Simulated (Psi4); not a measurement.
**UTPSS/def2-TZVP (ints tolerance 1e-08, sweep point 4) run of SiH (SMILES [SiH])**

Aim: the vertical doublet–quartet gap of SiH at UTPSS/def2-TZVP (ints tolerance 1e-08, sweep point 4), from 2 runs. 

The results are computed with Psi4 1.11.

4 further runs of the same task are left out: 4 set aside as unsound or not needed.

**1. Starting point**

The species is SiH (2 atoms), meant as a doublet with charge 0. SMILES: `[SiH]`. The shape is that of a PBE0-D4/def2-TZVP optimisation.

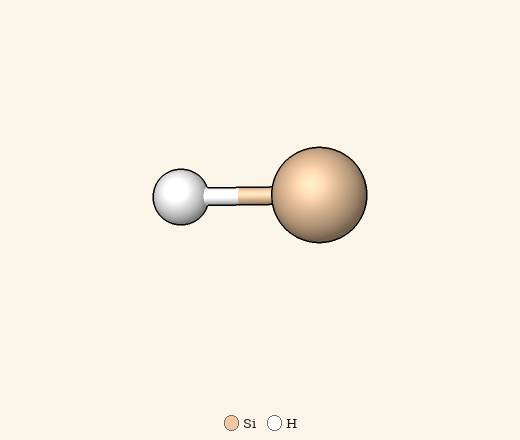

The structure, seen from a chosen angle (silicon light orange, hydrogen white).

**2. The energy at UTPSS/def2-TZVP (ints tolerance 1e-08, sweep point 4)**

hsi.dat

```
memory 1.6 GB

molecule {
  0 2
  Si     0.00000000     0.00000000    -0.01432412
  H      0.00000000     0.00000000     2.88020718
  units au
  symmetry c1
}

set globals {
  reference            uks
  puream               true
  scf_type             direct
  dft_radial_points    99
  dft_spherical_points 590
  ints_tolerance       1e-08
  maxiter              100
}

energy_value, wavefunction = energy("tpss/def2-TZVP", return_wfn=True)
print_variables()
```

Run with:

```console
$ psi4 hsi.dat hsi.out -n 1
```

hsi.out:

```text
[...]
  Running in c1 symmetry.
[...]
  Nuclear repulsion =    4.836707068947569
[...]
  Multiplicity = 2
[...]
  Nalpha       = 8
  Nbeta        = 7
[...]
    Number of basis functions: 43
[...]
   @DF-UKS iter   1:  -289.98122988992782   -3.09079e-01   6.92686e-03 DIIS/ADIIS
[...]
   @UKS iter  11:  -290.01125828635884   -6.12886e-10   4.61604e-07 DIIS
[...]
   @S^2 Observed:                7.578933413E-01
[...]
    Orbital Energies [Eh]
    ---------------------
    Alpha Occupied:
       1A    -65.707294     2A     -5.137805     3A     -3.518863
       4A     -3.512298     5A     -3.506418     6A     -0.451110
       7A     -0.254369     8A     -0.170672
    Alpha Virtual:
       9A     -0.148831    10A      0.022346    11A      0.142554
      12A      0.170139    13A      0.172193    14A      0.172315
      15A      0.175715    16A      0.177692    17A      0.178498
      18A      0.188826    19A      0.327595    20A      0.453721
      21A      0.910905    22A      0.911853    23A      0.914618
      24A      0.914939    25A      0.927620    26A      0.931868
[...]
  @UKS Final Energy:  -290.01125828635884
   => Energetics <=
    Nuclear Repulsion Energy =              4.8367070689475691
    One-Electron Energy =                -410.9513974421765852
    Two-Electron Energy =                 137.3152429854632715
    DFT Exchange-Correlation Energy =     -21.2118108985931180
    Empirical Dispersion Energy =           0.0000000000000000
    VV10 Nonlocal Energy =                  0.0000000000000000
    Total Energy =                       -290.0112582863588386
[...]
 Multipole Moments:
 ------------------------------------------------------------------------------------
     Multipole            Electronic (a.u.)      Nuclear  (a.u.)        Total (a.u.)
 ------------------------------------------------------------------------------------
 L = 1.  Multiply by 2.5417464519 to convert [e a0] to [Debye]
 Dipole X            :          0.0000000            0.0000000            0.0000000
 Dipole Y            :         -0.0000000            0.0000000           -0.0000000
 Dipole Z            :         -1.3208035            1.3848507            0.0640473
 Magnitude           :                                                    0.0640473
[...]
```

Wall time 13 s (1 thread of Intel Xeon at 2.70GHz, shared host); peak memory 0.54 GiB.

**3. The quartet at the same level**

hsi.dat

```
memory 1.6 GB

molecule m {
  0 4
  Si     0.00000000     0.00000000    -0.01432412
  H      0.00000000     0.00000000     2.88020718
  units au
  symmetry c1
}

set basis def2-TZVP
set reference uks
set puream true
set scf_type direct
set dft_radial_points 99
set dft_spherical_points 590
set ints_tolerance 1e-08
set maxiter 100

E, wfn = energy("tpss", return_wfn=True)
```

Run with:

```console
$ psi4 hsi.dat hsi.out -n 1
```

hsi.out:

```text
[...]
  Running in c1 symmetry.
[...]
  Nuclear repulsion =    4.836707068947569
[...]
  Multiplicity = 4
[...]
  Nalpha       = 9
  Nbeta        = 6
[...]
    Number of basis functions: 43
[...]
   @DF-UKS iter   1:  -289.92600373899165   -2.53853e-01   7.07253e-03 ADIIS/DIIS
[...]
   @UKS iter   9:  -289.95346615014057   -2.71757e-08   5.72015e-07 DIIS
[...]
   @S^2 Observed:                3.751884089E+00
[...]
    Orbital Energies [Eh]
    ---------------------
    Alpha Occupied:
       1A    -65.710909     2A     -5.143385     3A     -3.519193
       4A     -3.518765     5A     -3.518765     6A     -0.484660
       7A     -0.311556     8A     -0.181996     9A     -0.181996
    Alpha Virtual:
      10A     -0.014170    11A      0.130409    12A      0.145248
      13A      0.145248    14A      0.155571    15A      0.158859
      16A      0.158859    17A      0.166882    18A      0.166882
      19A      0.305987    20A      0.417637    21A      0.882024
      22A      0.882024    23A      0.892132    24A      0.892132
      25A      0.897332    26A      0.897332    27A      0.944362
[...]
  @UKS Final Energy:  -289.95346615014057
   => Energetics <=
    Nuclear Repulsion Energy =              4.8367070689475691
    One-Electron Energy =                -410.7873214159954500
    Two-Electron Energy =                 137.2219348194268491
    DFT Exchange-Correlation Energy =     -21.2247866225195878
    Empirical Dispersion Energy =           0.0000000000000000
    VV10 Nonlocal Energy =                  0.0000000000000000
    Total Energy =                       -289.9534661501405708
[...]
 Multipole Moments:
 ------------------------------------------------------------------------------------
     Multipole            Electronic (a.u.)      Nuclear  (a.u.)        Total (a.u.)
 ------------------------------------------------------------------------------------
 L = 1.  Multiply by 2.5417464519 to convert [e a0] to [Debye]
 Dipole X            :         -0.0000000            0.0000000           -0.0000000
 Dipole Y            :          0.0000000            0.0000000            0.0000000
 Dipole Z            :         -1.3882632            1.3848507           -0.0034125
 Magnitude           :                                                    0.0034125
[...]
```

It took 14 s on 1 thread of Intel Xeon at 2.70GHz, shared host; peak memory 0.54 GiB.

**4. What came out**

Level: UTPSS/def2-TZVP (ints tolerance 1e-08, sweep point 4).

```
                                        quantity          value
                           doublet: total energy  -290.01126 Eh
                          doublet: dipole moment         0.16 D
     doublet: HOMO energy (highest over α and β)       -4.64 eV
      doublet: LUMO energy (lowest over α and β)       -4.05 eV
                                   doublet: ⟨S²⟩          0.758
                           quartet: total energy  -289.95347 Eh
                          quartet: dipole moment         0.01 D
     quartet: HOMO energy (highest over α and β)       -4.95 eV
                                   quartet: ⟨S²⟩          3.752
vertical energy of the quartet above the doublet       1.573 eV
```

At this shape the quartet lies 1.57 eV (152 kJ/mol) above the doublet.
